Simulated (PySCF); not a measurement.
C5H7GeN: NMR shielding calculation

- system: C5H7GeN
- method: GIAO PBE0/pcSseg-1 NMR shielding, non-relativistic, gas phase (PySCF 2.14.0)

The geometry comes from this level: GFN2-xTB. Figures and captions count atoms from 1; the log counts them from 0 in places.

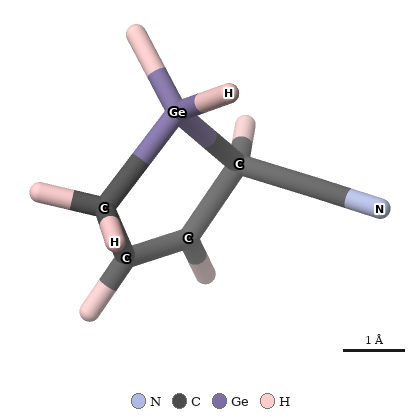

Fig. 1: The structure as given in the input (stick view, seen at a tilt). Sticks mark near contacts. Bond lengths as drawn: C–C 1.32 to 1.51 Å, C–Ge 1.99 to 2.01 Å, C–H 1.08 to 1.09 Å, C–N 1.14 Å and Ge–H 1.50 to 1.51 Å.

### Input file
```
{"job": {"kind": "nmr", "xc": "PBE0", "basis": "pcSseg-1"}, "charge": 0, "multiplicity": 1}
N      2.841096     1.035131     1.123253
C      2.030603     0.788346     0.353210
C      0.988784     0.472828    -0.576228
C      0.710908    -1.009879    -0.551044
C     -0.424135    -1.463599    -0.046927
C     -1.462032    -0.523234     0.490002
Ge    -0.755852     1.272901     0.025205
H      1.305219     0.799213    -1.571283
H      1.478049    -1.667467    -0.933589
H     -0.638013    -2.522402    -0.005039
H     -2.438698    -0.741027     0.055506
H     -1.558641    -0.653413     1.569949
H     -0.611359     2.249276     1.156227
H     -1.466605     1.962854    -1.111407
```

The first line tells a small driver script what to run in PySCF; the rest is the geometry in Å.

Machine: 1 CPU thread, shared host.

Launch command:
```bash
OMP_NUM_THREADS=1 python <driver script> task.json out
```

### Log
```
coarse grid: 55744 points
cycle   1  E = -2325.5492344828  dE =  3.089e-01  |g| = 9.637e-01  |ddm| = 3.647e+00
cycle   2  E = -2325.3921168579  dE =  1.571e-01  |g| = 1.258e+00  |ddm| = 1.463e+00
cycle   3  E = -2325.6141070305  dE = -2.220e-01  |g| = 4.021e-01  |ddm| = 1.123e+00
cycle   4  E = -2325.6474945744  dE = -3.339e-02  |g| = 8.532e-02  |ddm| = 3.031e-01
cycle   5  E = -2325.6487266690  dE = -1.232e-03  |g| = 1.197e-02  |ddm| = 7.045e-02
cycle   6  E = -2325.6487589795  dE = -3.231e-05  |g| = 4.258e-03  |ddm| = 1.340e-02
cycle   7  E = -2325.6487623892  dE = -3.410e-06  |g| = 1.513e-03  |ddm| = 4.114e-03
final grid: 117680 points
cycle   8  E = -2325.6487720723  dE =  9.574e-07  |g| = 2.495e-03  |ddm| = 3.696e-03
cycle   9  E = -2325.6487687286  dE =  3.344e-06  |g| = 4.434e-03  |ddm| = 5.606e-03
cycle  10  E = -2325.6487736199  dE = -4.891e-06  |g| = 1.967e-04  |ddm| = 3.560e-03
cycle  11  E = -2325.6487736276  dE = -7.783e-09  |g| = 6.873e-05  |ddm| = 2.115e-04
cycle  12  E = -2325.6487736285  dE = -8.986e-10  |g| = 1.732e-05  |ddm| = 5.541e-05
```

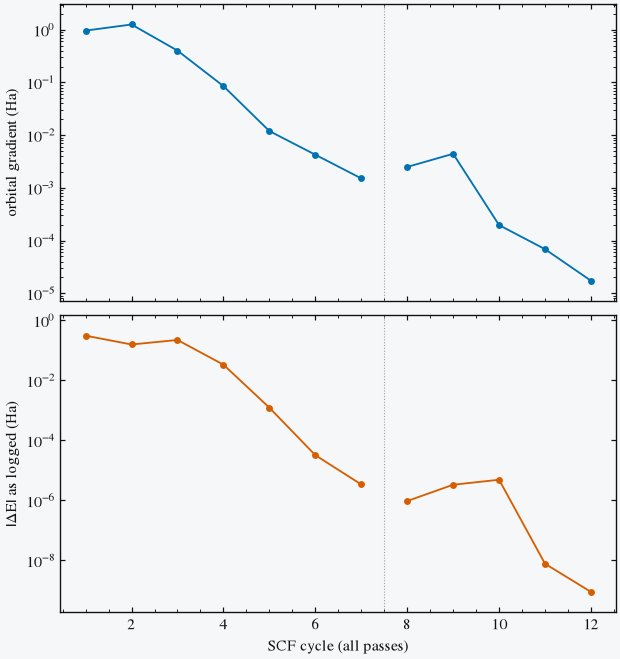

Fig. 2: Convergence of the self-consistent field: orbital gradient and size of the energy change against the SCF cycle. The dotted line marks the change from a coarse to the final integration grid. The first 7 cycles use a coarse grid, the final grid takes over at cycle 8, and the field converges after 12 cycles in all.

```
converged SCF energy = -2325.6487736285

GIAO shielding tensors (ppm)
atom      isotropic    diamagn.    paramagn.     s11        s22        s33       span
  0 N      -27.184     340.256    -367.439   -189.487   -174.208    282.144    471.630
  1 C       62.636     260.157    -197.521    -58.217    -49.165    295.290    353.506
  2 C      169.034     251.014     -81.979    155.977    166.432    184.695     28.718
  3 C       51.968     254.059    -202.091    -54.681     75.406    135.178    189.860
  4 C       43.727     254.487    -210.760    -63.244     53.500    140.925    204.169
  5 C      167.204     251.177     -83.973    149.100    159.633    192.880     43.781
  6 Ge    1422.541    2753.844   -1331.303   1288.960   1426.024   1552.638    263.678
  7 H       28.908      29.145      -0.236     24.677     25.995     36.052     11.375
  8 H       25.689      30.672      -4.983     22.963     26.548     27.557      4.594
  9 H       25.343      30.278      -4.936     22.744     26.397     26.887      4.143
 10 H       29.707      29.334       0.372     24.448     27.065     37.607     13.158
 11 H       29.453      29.667      -0.214     24.650     26.658     37.051     12.401
 12 H       27.001      28.628      -1.627     20.703     21.844     38.455     17.753
 13 H       27.127      28.511      -1.384     20.579     21.624     39.179     18.600
```

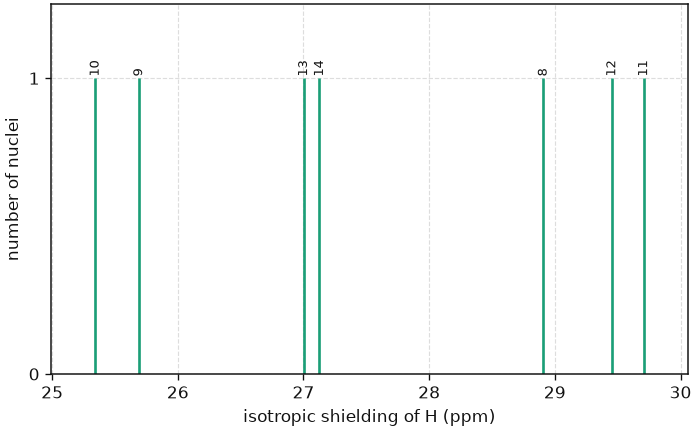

Fig. 3: Isotropic shieldings of the hydrogen nuclei in this fixed geometry, labelled by atom number; shielding grows to the right, so chemical shift grows to the left. The least shielded is H10 (25.3 ppm), the most shielded H11 (29.7 ppm).

### Summary

```tsv
quantity	value
outcome	converged
total energy	−2325.648774 hartree
HOMO	−7.86 eV
LUMO	−0.23 eV
dipole moment	4.46 D
isotropic shielding, N	−27.2 ppm
isotropic shielding, C	43.7 to 169.0 ppm
isotropic shielding, Ge	1422.5 ppm
isotropic shielding, H	25.3 to 29.7 ppm
wall time	21 s
peak memory	0.81 GiB
```

### Notes

Spin–orbit coupling is left out, which matters for the heavy atoms.

Hardware: one thread of Arm Neoverse V2. The machine was shared with other jobs.
